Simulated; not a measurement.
**Geometry relaxation of WPH₉ (part 1 of 2)**

The run: geometry relaxation of WPH₉. Method and program: RKS PBE0-D4/def2-SVP.

The input holds or restrains some coordinates. It belongs to a series of runs on one base structure; here: pulled along the bonds that form and break, towards end A. Figures and captions count atoms from 1; the log counts them from 0 in places.

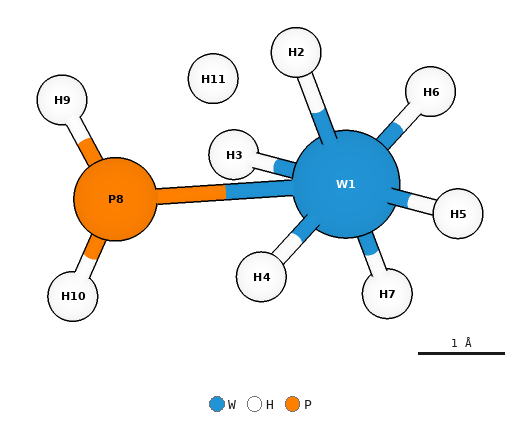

Fig. 1: The input geometry (ball-and-stick view, seen at a tilt; atoms are numbered from 1 in the order of the input). Sticks mark near contacts.

**Input file**
```yaml
crystal:
  periodic: [false, false, false]
  atoms:
    - { symbol: W, position_ang: [0.0, 0.0, 0.0] }
    - { symbol: H, position_ang: [0.0, 0.0, 2.07] }
    - { symbol: H, position_ang: [1.72, 0.0, 0.0] }
    - { symbol: H, position_ang: [0.0, 1.72, 0.0] }
    - { symbol: H, position_ang: [-1.72, 0.0, 0.0] }
    - { symbol: H, position_ang: [0.0, -1.72, 0.0] }
    - { symbol: H, position_ang: [0.0, 0.0, -1.72] }
    - { symbol: P, position_ang: [1.8007, 1.8758, 0.864] }
    - { symbol: H, position_ang: [2.8278, 1.2389, 1.6094] }
    - { symbol: H, position_ang: [2.3703, 2.5373, -0.256] }
    - { symbol: H, position_ang: [0.7083, 0.7378, 2.0916] }
basis:
  gaussian: { orbitals: def2-SVP }
hamiltonian:
  xc: pbe0
  dispersion: d4
relax:
  f_tol: 0.15
  max_steps: 25
  restrain:
    - { distance: [0, 7], at: 3.64, k: 30.0 }
    - { distance: [10, 1], at: 1.86, k: 30.0 }
    - { distance: [0, 1], at: 1.72, k: 30.0 }
    - { distance: [10, 7], at: 1.42, k: 30.0 }
output:
  orbitals: {}
```

Machine: 2 threads of Arm Neoverse V1, 24 GiB of memory available, shared host.

Run as:
```bash
dft run input.yaml --threads 2 --pin off --max-ram 3072MiB --backend cpu --events-out ev --progress --plain --runs-dir out
```

**The program's output**
```
The last accepted step is kept in [file] (removed where the run ends without a failure and the disk answers)
Engine: dft, aarch64-unknown-linux-gnu
Functional definition: PBE0
  parameter a = 0.25
  parameter kappa = 0.804
  parameter beta = 0.06672455060314922
  exchange = (1 - a)*pbe_x(kappa = kappa, mu = beta*pi^2/3) + a*exact_x
  correlation = pbe_c(beta = beta)
1036 factors; integrals over basis functions are off by at most 2.7e-4 eV
mean field evaluation 1: about -11240.3640 eV, gradient 3.0e1 eV
mean field evaluation 2: about -11213.7922 eV, gradient 8.9e1 eV
mean field evaluation 4: about -11244.1455 eV, gradient 8.6e0 eV
mean field evaluation 8: about -11244.4179 eV, gradient 5.6e-1 eV
mean field evaluation 16: about -11244.4329 eV, gradient 3.1e-2 eV
mean field evaluation 32: about -11244.4330 eV, gradient 8.6e-5 eV
mean field -11244.43296267 eV, -413.2252896276 hartree, gradient 1.9e-5 eV, S^2 0.000000; 4 other end points of the search recorded, 0 dependent functions left out
the calculation of the forces begins
reference -11244.43300725 eV, -413.2252912662 hartree; 19, 19 occupied and 76, 76 virtual orbitals, 1036 factors
relax step   1: F+E_penalty+E_count = -11244.67506265 eV  Δ(F+E_penalty+E_count) = +0.000e0 eV  max|allowed force component| = 3.457e0 eV/Å  E_restraint = 29.52206320 eV  max|allowed force component, restraints' pulls added| = 2.593e1 eV/Å  Δτ_max = 0.0000 Å  (100 SCF iters, accepted)
  distance W 0 - P 7 = 2.7400 Å
  distance H 10 - H 1 = 1.0230 Å
  distance W 0 - H 1 = 2.0700 Å
  distance H 10 - P 7 = 1.9988 Å
these checks for a lower state are left out or cut short: starts, cluster_reference, orbital_swaps, neighbouring_geometries, increment
1036 factors; integrals over basis functions are off by at most 6.1e-4 eV
mean field -11243.44282782 eV, -413.1889028431 hartree, gradient 2.9e-5 eV, S^2 0.000000; 0 other end points of the search recorded, 0 dependent functions left out
[... from here on the field's lines of each further geometry are left out, up to the last ...]
relax step   2: F+E_penalty+E_count = -11243.66462651 eV  Δ(F+E_penalty+E_count) = +1.010e0 eV  max|allowed force component| = 4.339e0 eV/Å  E_restraint = 14.72696198 eV  max|allowed force component, restraints' pulls added| = 1.715e1 eV/Å  Δτ_max = 0.1949 Å  (63 SCF iters, accepted)
relax step   3: F+E_penalty+E_count = -11243.30631054 eV  Δ(F+E_penalty+E_count) = +3.583e-1 eV  max|allowed force component| = 4.951e0 eV/Å  E_restraint = 4.76544107 eV  max|allowed force component, restraints' pulls added| = 8.527e0 eV/Å  Δτ_max = 0.1967 Å  (55 SCF iters, accepted)
relax step   4: F+E_penalty+E_count = -11244.50271796 eV  Δ(F+E_penalty+E_count) = -1.196e0 eV  max|allowed force component| = 4.244e0 eV/Å  E_restraint = 1.23030419 eV  max|allowed force component, restraints' pulls added| = 3.867e0 eV/Å  Δτ_max = 0.1947 Å  (53 SCF iters, accepted)
relax step   5: F+E_penalty+E_count = -11246.16339443 eV  Δ(F+E_penalty+E_count) = -1.661e0 eV  max|allowed force component| = 2.987e0 eV/Å  E_restraint = 0.47650389 eV  max|allowed force component, restraints' pulls added| = 2.041e0 eV/Å  Δτ_max = 0.1949 Å  (45 SCF iters, accepted)
relax step   6: F+E_penalty+E_count = -11247.58139603 eV  Δ(F+E_penalty+E_count) = -1.418e0 eV  max|allowed force component| = 1.579e0 eV/Å  E_restraint = 0.24647312 eV  max|allowed force component, restraints' pulls added| = 1.390e0 eV/Å  Δτ_max = 0.1950 Å  (43 SCF iters, accepted)
relax step   7: F+E_penalty+E_count = -11248.39318958 eV  Δ(F+E_penalty+E_count) = -8.118e-1 eV  max|allowed force component| = 1.394e0 eV/Å  E_restraint = 0.08399155 eV  max|allowed force component, restraints' pulls added| = 8.363e-1 eV/Å  Δτ_max = 0.1949 Å  (42 SCF iters, accepted)
relax step   8: F+E_penalty+E_count = -11248.61771266 eV  Δ(F+E_penalty+E_count) = -2.245e-1 eV  max|allowed force component| = 1.186e0 eV/Å  E_restraint = 0.03789352 eV  max|allowed force component, restraints' pulls added| = 8.635e-1 eV/Å  Δτ_max = 0.1753 Å  (39 SCF iters, accepted)
relax step   9: F+E_penalty+E_count = -11248.65700018 eV  Δ(F+E_penalty+E_count) = -3.929e-2 eV  max|allowed force component| = 1.255e0 eV/Å  E_restraint = 0.03410193 eV  max|allowed force component, restraints' pulls added| = 4.337e-1 eV/Å  Δτ_max = 0.0518 Å  (34 SCF iters, accepted)
relax step  10: F+E_penalty+E_count = -11248.77437918 eV  Δ(F+E_penalty+E_count) = -1.174e-1 eV  max|allowed force component| = 2.003e0 eV/Å  E_restraint = 0.09102974 eV  max|allowed force component, restraints' pulls added| = 1.462e0 eV/Å  Δτ_max = 0.1990 Å  (39 SCF iters, accepted)
relax step  11: F+E_penalty+E_count = -11248.80400642 eV  Δ(F+E_penalty+E_count) = -2.963e-2 eV  max|allowed force component| = 1.595e0 eV/Å  E_restraint = 0.04879534 eV  max|allowed force component, restraints' pulls added| = 1.034e0 eV/Å  Δτ_max = 0.0568 Å  (35 SCF iters, accepted)
relax step  12: F+E_penalty+E_count = -11248.95980852 eV  Δ(F+E_penalty+E_count) = -1.558e-1 eV  max|allowed force component| = 1.265e0 eV/Å  E_restraint = 0.02290436 eV  max|allowed force component, restraints' pulls added| = 5.615e-1 eV/Å  Δτ_max = 0.1954 Å  (36 SCF iters, accepted)
relax step  13: F+E_penalty+E_count = -11249.19718253 eV  Δ(F+E_penalty+E_count) = -2.374e-1 eV  max|allowed force component| = 1.381e0 eV/Å  E_restraint = 0.02657970 eV  max|allowed force component, restraints' pulls added| = 8.152e-1 eV/Å  Δτ_max = 0.1952 Å  (33 SCF iters, accepted)
relax step  14: F+E_penalty+E_count = -11249.50570592 eV  Δ(F+E_penalty+E_count) = -3.085e-1 eV  max|allowed force component| = 1.354e0 eV/Å  E_restraint = 0.02173992 eV  max|allowed force component, restraints' pulls added| = 9.483e-1 eV/Å  Δτ_max = 0.1952 Å  (33 SCF iters, accepted)
relax step  15: F+E_penalty+E_count = -11249.85954061 eV  Δ(F+E_penalty+E_count) = -3.538e-1 eV  max|allowed force component| = 9.073e-1 eV/Å  E_restraint = 0.00979470 eV  max|allowed force component, restraints' pulls added| = 7.947e-1 eV/Å  Δτ_max = 0.1950 Å  (31 SCF iters, accepted)
relax step  16: F+E_penalty+E_count = -11250.10159259 eV  Δ(F+E_penalty+E_count) = -2.421e-1 eV  max|allowed force component| = 4.355e-1 eV/Å  E_restraint = 0.00383874 eV  max|allowed force component, restraints' pulls added| = 4.355e-1 eV/Å  Δτ_max = 0.1950 Å  (30 SCF iters, accepted)
relax step  17: F+E_penalty+E_count = -11250.19097785 eV  Δ(F+E_penalty+E_count) = -8.939e-2 eV  max|allowed force component| = 5.096e-1 eV/Å  E_restraint = 0.00307063 eV  max|allowed force component, restraints' pulls added| = 6.528e-1 eV/Å  Δτ_max = 0.1734 Å  (30 SCF iters, accepted)
relax step  18: F+E_penalty+E_count = -11250.25111968 eV  Δ(F+E_penalty+E_count) = -6.014e-2 eV  max|allowed force component| = 2.967e-1 eV/Å  E_restraint = 0.00207481 eV  max|allowed force component, restraints' pulls added| = 2.383e-1 eV/Å  Δτ_max = 0.1987 Å  (30 SCF iters, accepted)
relax step  19: F+E_penalty+E_count = -11250.27441971 eV  Δ(F+E_penalty+E_count) = -2.330e-2 eV  max|allowed force component| = 2.481e-1 eV/Å  E_restraint = 0.00597531 eV  max|allowed force component, restraints' pulls added| = 3.124e-1 eV/Å  Δτ_max = 0.2000 Å  (31 SCF iters, accepted)
relax step  20: F+E_penalty+E_count = -11250.28768659 eV  Δ(F+E_penalty+E_count) = -1.327e-2 eV  max|allowed force component| = 2.629e-1 eV/Å  E_restraint = 0.00462186 eV  max|allowed force component, restraints' pulls added| = 2.562e-1 eV/Å  Δτ_max = 0.1237 Å  (31 SCF iters, accepted)
relax step  21: F+E_penalty+E_count = -11250.31347527 eV  Δ(F+E_penalty+E_count) = -2.579e-2 eV  max|allowed force component| = 3.332e-1 eV/Å  E_restraint = 0.00388342 eV  max|allowed force component, restraints' pulls added| = 5.818e-2 eV/Å  Δτ_max = 0.1730 Å  (31 SCF iters, accepted)
relax step  22: F+E_penalty+E_count = -11250.31077978 eV  Δ(F+E_penalty+E_count) = +2.695e-3 eV  max|allowed force component| = 3.812e-1 eV/Å  E_restraint = 0.05237182 eV  max|allowed force component, restraints' pulls added| = 1.323e0 eV/Å  Δτ_max = 0.1950 Å  (30 SCF iters, rejected (line search))
relax step  23: F+E_penalty+E_count = -11250.32035221 eV  Δ(F+E_penalty+E_count) = -6.877e-3 eV  max|allowed force component| = 2.298e-1 eV/Å  E_restraint = 0.00570183 eV  max|allowed force component, restraints' pulls added| = 2.226e-1 eV/Å  Δτ_max = 0.0968 Å  (30 SCF iters, accepted)
the calculation of the forces begins
reference -11250.11575466 eV, -413.4341283815 hartree; 19, 19 occupied and 76, 76 virtual orbitals, 1037 factors
relax step  24: F+E_penalty+E_count = -11250.32350728 eV  Δ(F+E_penalty+E_count) = -3.155e-3 eV  max|allowed force component| = 2.577e-1 eV/Å  E_restraint = 0.00372899 eV  max|allowed force component, restraints' pulls added| = 1.829e-2 eV/Å  Δτ_max = 0.0922 Å  (31 SCF iters, accepted)
```

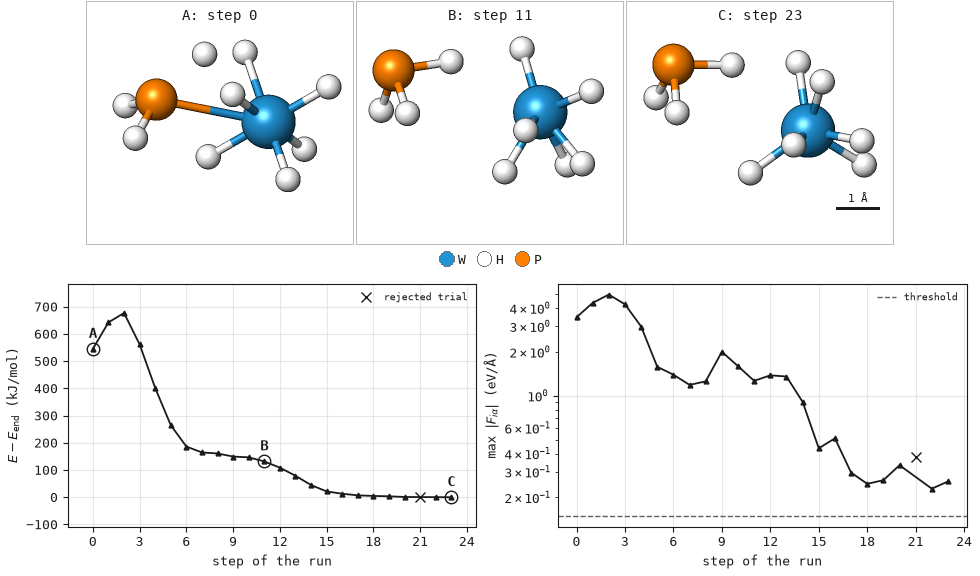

Fig. 2: Frames of the restrained relaxation (ball-and-stick view, seen at a tilt) above the curves, on which the letters mark them (the first geometry is step 0 here and step 1 in the log).

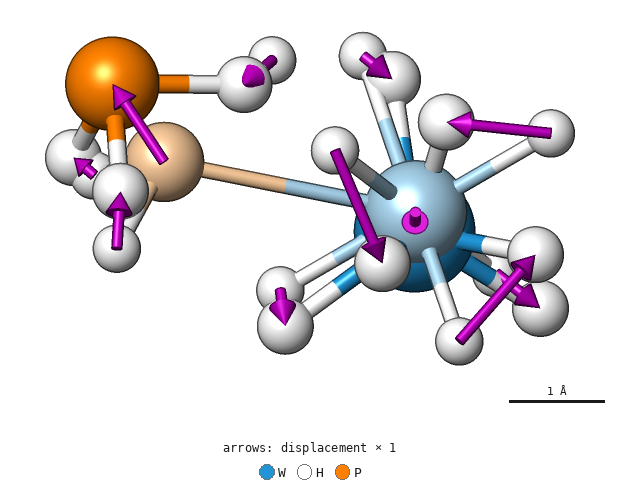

Fig. 3: Start (faint) and end (solid) with the displacements as pink arrows, at true length (ball-and-stick view, seen at a tilt). The two geometries are laid on each other by the best rigid fit. The energy falls by 545.0 kJ/mol in 23 geometry steps. The largest force component goes from 3.5 to 0.26 eV/Å. The line search rejected the trial step at point 21 (counted from 0) and went back. The atom that moves furthest after the best rigid fit is H4 (1.31 Å). By element the largest moves are H 1.31 Å, P 0.99 Å, W 0.51 Å. Among the contacts that change: W1–P8 2.740 → 3.634 Å, P8–H11 1.999 → 1.433 Å, W1–H2 2.070 → 1.714 Å, W1–H4 1.720 → 1.658 Å. New bonds form: P8–H11 (2.00 → 1.43 Å). Bonds break: W1–P8 (2.74 → 3.63 Å). Among the angles that change: H2–W1–H7 180.0° → 116.5°, H4–W1–H6 180.0° → 117.7°, H3–W1–H5 180.0° → 118.8°. (Atoms are counted from 1 in the order of the input.)

```
  distance W 0 - P 7 = 3.6341 Å
  distance H 10 - H 1 = 1.8634 Å
  distance W 0 - H 1 = 1.7138 Å
  distance H 10 - P 7 = 1.4328 Å
1037 factors; integrals over basis functions are off by at most 6.6e-4 eV
mean field -11250.11571899 eV, -413.4341270705 hartree, gradient 6.6e-6 eV, S^2 0.000000; 1 other end points of the search recorded, 0 dependent functions left out
the calculation of the forces begins
reference -11250.11575466 eV, -413.4341283815 hartree; 19, 19 occupied and 76, 76 virtual orbitals, 1037 factors
Total energy: -11250.32354295 eV, -413.4417644602 hartree
Atom 0 at     0.268191    -0.443884     0.079468 Å, force     0.039682     0.139450     0.257695 eV/Å
Atom 1 at    -0.044403    -0.255191     1.753934 Å, force    -0.015965    -0.119524    -0.164693 eV/Å
Atom 2 at     1.748249     0.114248    -0.542004 Å, force     0.002172    -0.002571    -0.000959 eV/Å
Atom 3 at     0.118553     0.880404    -0.906253 Å, force     0.005423     0.003785    -0.002006 eV/Å
Atom 4 at    -0.929617     0.657390     0.402896 Å, force     0.003500     0.002029     0.001102 eV/Å
Atom 5 at    -0.201345    -1.962191    -0.553732 Å, force     0.004610     0.007550     0.009648 eV/Å
Atom 6 at    -1.043022    -0.368837    -0.929107 Å, force    -0.000716     0.011753    -0.008167 eV/Å
Atom 7 at     1.896703     2.357694     1.724317 Å, force     0.197393     0.145986    -0.043416 eV/Å
Atom 8 at     2.984238     1.432205     1.723932 Å, force     0.003773    -0.002987    -0.002713 eV/Å
Atom 9 at     2.013942     2.634318     0.331019 Å, force    -0.005692     0.001152    -0.002800 eV/Å
Atom 10 at     0.895612     1.343644     1.574530 Å, force    -0.234180    -0.186622    -0.043690 eV/Å
Dipole moment:     0.370681    -0.161477     0.136322 e Å
```

**Trajectory as extended XYZ (Å, eV, eV/Å), 24 frames, from step=1 to step=24**
```
11
Properties=species:S:1:pos:R:3:forces:R:3 step=1 energy=-11244.67506
W     0.0000    0.0000    0.0000    0.7154   3.4566   2.3097
H     0.0000    0.0000    2.0700    1.4968   1.5984   0.9027
H     1.7200    0.0000    0.0000    1.9225  -1.2800  -0.3367
H     0.0000    1.7200    0.0000    0.1160   1.9024  -1.2418
H    -1.7200    0.0000    0.0000   -0.9467  -1.1032  -0.0023
H     0.0000   -1.7200    0.0000    0.2539  -0.9227  -0.7306
H     0.0000    0.0000   -1.7200    0.0140  -0.1274   0.1681
P     1.8007    1.8758    0.8640   -2.0319  -1.1682  -0.0908
H     2.8278    1.2389    1.6094    0.7391  -0.0649  -0.6342
H     2.3703    2.5373   -0.2560    0.1299  -0.2207   0.1276
H     0.7083    0.7378    2.0916   -2.4089  -2.0702  -0.4717
11
Properties=species:S:1:pos:R:3:forces:R:3 step=2 energy=-11243.66463
W    -0.0981   -0.0811    0.0293    2.3046   3.0429   4.3391
H    -0.0774   -0.0802    2.0060    0.7541   0.8348   0.5711
H     1.7294   -0.0111   -0.0022    0.7001   0.4905  -0.9296
H     0.0015    1.7306   -0.0102    0.6379   0.6345  -0.8204
H    -1.7351   -0.0107    0.0002   -2.2204   0.5964  -1.0928
H     0.0015   -1.7337   -0.0065    1.1966  -1.8784  -0.8994
H    -0.0006   -0.0017   -1.7165   -0.5301  -0.6938   0.2741
P     1.8400    1.9395    0.9692   -2.2194  -0.5222  -0.3256
H     2.8433    1.2337    1.6105    1.4287  -0.4343  -0.4298
H     2.3689    2.5322   -0.2476    0.0798  -0.6046   0.5603
H     0.8336    0.8723    2.0269   -2.1320  -1.4657  -1.2469
11
Properties=species:S:1:pos:R:3:forces:R:3 step=3 energy=-11243.30631
W    -0.1903   -0.1884    0.1069    4.4946   4.9512   4.7978
H    -0.1661   -0.1710    1.9517   -0.5852  -0.4643   0.7034
H     1.7272    0.0219   -0.0253   -0.7126   0.3795  -1.1493
H     0.0184    1.7234   -0.0164    0.2944  -0.5798  -0.8103
H    -1.7802    0.0231   -0.0323   -2.1893   1.2154  -1.5331
H     0.0339   -1.7761   -0.0227    1.4611  -2.3837  -1.2629
H    -0.0170   -0.0209   -1.7050   -0.8641  -0.9784   0.4564
P     1.8913    2.0223    1.0843   -1.9476  -0.2344  -0.4916
H     2.8712    1.2235    1.6040    1.7426  -0.5157  -0.1988
H     2.3709    2.5199   -0.2350   -0.3515  -0.8745   0.9477
H     0.9477    1.0123    1.9488   -1.3423  -0.5152  -1.4594
11
Properties=species:S:1:pos:R:3:forces:R:3 step=4 energy=-11244.50272
W    -0.2202   -0.2320    0.2237    3.9721   4.2440   3.1036
H    -0.2428   -0.2486    1.9660   -0.7658  -0.7749   1.3066
H     1.6772    0.0316   -0.0756   -1.8650  -0.1452  -1.0759
H     0.0222    1.6845   -0.0488   -0.2063  -1.6729  -1.0603
H    -1.8172    0.0804   -0.1001   -0.6083   0.9878  -1.5002
H     0.0901   -1.8280   -0.0792    1.0209  -0.8445  -1.5017
H    -0.0594   -0.0664   -1.6773   -0.7059  -0.7937   1.0236
P     1.9678    2.1415    1.2178   -0.5605   0.5917  -0.0134
H     2.9267    1.2156    1.5943    1.2159  -0.2909  -0.1989
H     2.3546    2.4905   -0.2014   -0.6969  -1.1215   1.1985
H     1.0080    1.1208    1.8396   -0.8001  -0.1801  -1.2820
11
Properties=species:S:1:pos:R:3:forces:R:3 step=5 energy=-11246.16339
W    -0.2125   -0.2294    0.3153    2.6743   2.9869   0.9028
H    -0.2377   -0.2459    2.0338   -0.5679  -0.6237   1.5926
H     1.5627    0.0107   -0.1396   -1.9512  -0.2014  -0.7915
H     0.0010    1.5800   -0.1217   -0.3039  -2.0407  -0.8928
H    -1.8056    0.1267   -0.1826    0.4388   0.5831  -1.0538
H     0.1344   -1.8255   -0.1702    0.5667   0.3334  -1.1003
H    -0.0938   -0.1054   -1.6091   -0.5039  -0.5475   1.2774
P     2.0407    2.2559    1.3577    0.0248  -0.1506  -0.5340
H     2.9736    1.2142    1.5847    0.6036   0.1316  -0.1221
H     2.3129    2.4311   -0.1353   -0.6728  -0.7407   1.6093
H     1.0313    1.1774    1.7259   -0.3084   0.2696  -0.8877
11
Properties=species:S:1:pos:R:3:forces:R:3 step=6 energy=-11247.58140
W    -0.2079   -0.2165    0.3579    1.1593   1.2443   0.3672
H    -0.1932   -0.1903    2.0882   -0.3829  -0.4205   1.5792
H     1.4119    0.0029   -0.2202   -1.1774  -0.0721  -0.6932
H    -0.0209    1.4096   -0.2140   -0.1164  -1.2071  -0.8109
H    -1.7522    0.1732   -0.2727    0.6605   0.3259  -0.6880
H     0.1810   -1.7708   -0.2610    0.3249   0.6755  -0.7065
H    -0.1406   -0.1544   -1.4901   -0.2881  -0.2940   0.8929
P     2.0868    2.2938    1.4565    0.1561  -0.5779  -0.8315
H     3.0293    1.2220    1.5822    0.2512   0.2891   0.0036
H     2.2672    2.3871   -0.0354   -0.4702  -0.3361   1.3900
H     1.0457    1.2332    1.6678   -0.1170   0.3730  -0.5028
```

The PBE0-D4/def2-SVP relaxation behind this (11 atoms in its input) took 68 s of wall time on 2 threads of Arm Neoverse V1. The machine was shared with other jobs. The program was a development build.
